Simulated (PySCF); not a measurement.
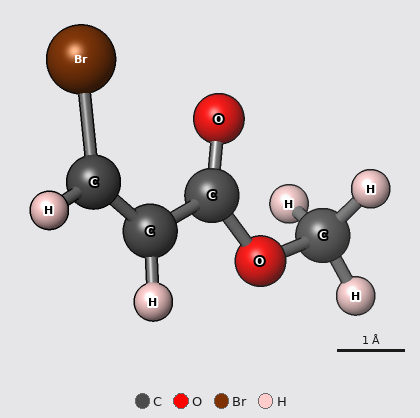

Fig. 1: The input geometry (ball-and-stick view, seen at a tilt). Bond lengths as drawn: Br–C 1.87 Å, C–C 1.33 to 1.48 Å, C–H 1.08 to 1.09 Å and C–O 1.20 to 1.42 Å.

## Excited-state calculation, with input and output: C4H5BrO2

System: C4H5BrO2.
Method: TDDFT LC-wPBE/def2-SVPD, vertical, gas phase, core orbitals frozen in the response (PySCF 2.14.0).

The geometry comes from this level: GFN2-xTB. It belongs to a series of runs on one base structure; here: LC-wPBE/def2-SVPD; 6 states; guess vsap.

**The input**
```
{"job": {"kind": "uv", "xc": "LC-wPBE", "basis": "def2-SVPD", "nstates": 6, "ntriplets": 0, "tda": false, "scf": {"guess": "vsap"}}, "charge": 0, "multiplicity": 1}
C      2.255670    -0.249701    -0.330743
O      0.902225    -0.669449    -0.419960
C     -0.004246     0.154688     0.127740
O      0.276252     1.192838     0.669107
C     -1.362044    -0.399610    -0.034945
C     -2.468419     0.190148     0.407431
Br    -2.518445     1.823995     1.312778
H      2.388237     0.712592    -0.829671
H      2.552661    -0.145434     0.714872
H      2.845353    -1.020015    -0.820487
H     -1.418905    -1.346516    -0.549682
H     -3.447142    -0.244223     0.271663
```

The first line tells a small driver script what to run in PySCF; the rest is the geometry in Å.

Hardware: 1 CPU thread, shared host.

Launch command:
```bash
OMP_NUM_THREADS=1 python <driver script> task.json out
```

**Log**
```
final grid: 107184 points
cycle   1  E = -2843.6047065284  dE =  3.280e+01  |g| = 8.950e+00  |ddm| = 8.542e+01
cycle   2  E = -2629.9841791479  dE =  2.136e+02  |g| = 1.975e+01  |ddm| = 1.448e+02
cycle   3  E = -2857.3552907938  dE = -2.274e+02  |g| = 7.907e+00  |ddm| = 1.269e+02
cycle   4  E = -2877.9746318235  dE = -2.062e+01  |g| = 1.928e+00  |ddm| = 2.093e+01
cycle   5  E = -2878.6169114578  dE = -6.423e-01  |g| = 1.230e+00  |ddm| = 6.055e+00
cycle   6  E = -2878.9091947332  dE = -2.923e-01  |g| = 4.147e-01  |ddm| = 1.971e+00
cycle   7  E = -2878.9409680092  dE = -3.177e-02  |g| = 2.029e-01  |ddm| = 8.249e-01
cycle   8  E = -2878.9497807421  dE = -8.813e-03  |g| = 7.667e-02  |ddm| = 3.277e-01
cycle   9  E = -2878.9510037797  dE = -1.223e-03  |g| = 2.330e-02  |ddm| = 1.401e-01
cycle  10  E = -2878.9511557184  dE = -1.519e-04  |g| = 1.117e-02  |ddm| = 5.550e-02
cycle  11  E = -2878.9511894987  dE = -3.378e-05  |g| = 3.291e-03  |ddm| = 2.965e-02
cycle  12  E = -2878.9511971453  dE = -7.647e-06  |g| = 1.129e-03  |ddm| = 2.281e-02
cycle  13  E = -2878.9511979874  dE = -8.421e-07  |g| = 6.020e-04  |ddm| = 6.687e-03
cycle  14  E = -2878.9511981367  dE = -1.493e-07  |g| = 1.360e-04  |ddm| = 2.699e-03
cycle  15  E = -2878.9511981473  dE = -1.057e-08  |g| = 7.679e-05  |ddm| = 6.003e-04
cycle  16  E = -2878.9511981497  dE = -2.480e-09  |g| = 1.724e-05  |ddm| = 3.322e-04
cycle  17  E = -2878.9511981499  dE = -1.592e-10  |g| = 1.004e-05  |ddm| = 9.689e-05
converged SCF energy = -2878.9511981499

Static polarisability (au): isotropic 76.338, principal 52.471 71.126 105.417

Singlet excitations
state   eV       nm        f      main configurations
  1   4.8540    255.4   0.00001   H-1->L 0.82, H-2->L 0.10
  2   5.8331    212.6   0.32380   H->L 0.97
  3   6.2940    197.0   0.00001   H-2->L 0.75, H-1->L 0.14
  4   6.5394    189.6   0.00023   H->L+1 0.64, H->L+8 0.13, H->L+6 0.09
  5   6.6145    187.4   0.00782   H-1->L+1 0.56, H-2->L+1 0.12, H-1->L+8 0.09
  6   7.3578    168.5   0.06146   H-3->L 0.90
```

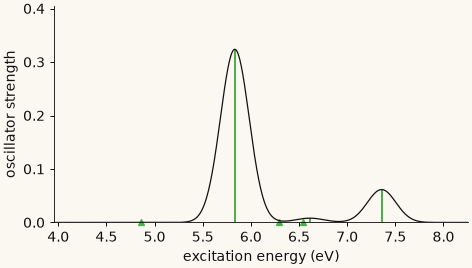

Fig. 2: Computed excitations as sticks (degenerate states added up, dark ones marked on the axis), with a Gaussian envelope of 0.35 eV full width at half maximum, scaled to the tallest. Of the 6 states the lowest lies at 4.85 eV (f = 0.000); the strongest line is at 5.83 eV, or 213 nm (f = 0.324).

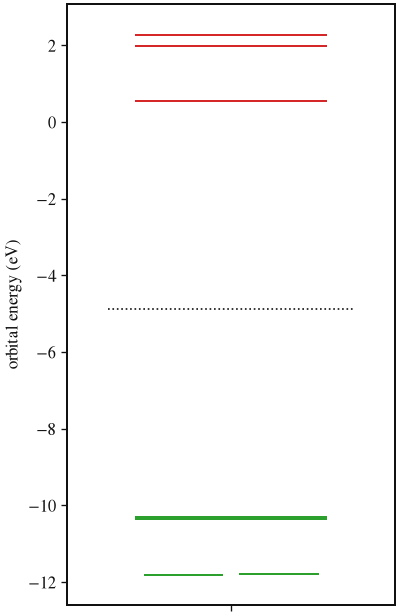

Fig. 3: Orbital energies near the frontier; the dotted line parts filled from empty levels, and levels within 0.02 eV of each other stand side by side. Highest filled −10.30 eV, lowest empty 0.55 eV, 10.85 eV apart.

**Summary**

```csv
quantity,value
outcome,converged
total energy,−2878.951198 hartree
HOMO,−10.30 eV
LUMO,0.55 eV
dipole moment,2.57 D
mean polarisability,76.34 a.u.
lowest excitation,4.85 eV
wall time,52 s
peak memory,0.94 GiB
```

**Remarks**

Settings chosen away from the usual ones: LC-wPBE/def2-SVPD; 6 states; guess vsap. Spin–orbit coupling is left out, which matters for the heavy atoms.

Hardware used: one thread of Arm Neoverse V1. The machine was shared with other jobs.
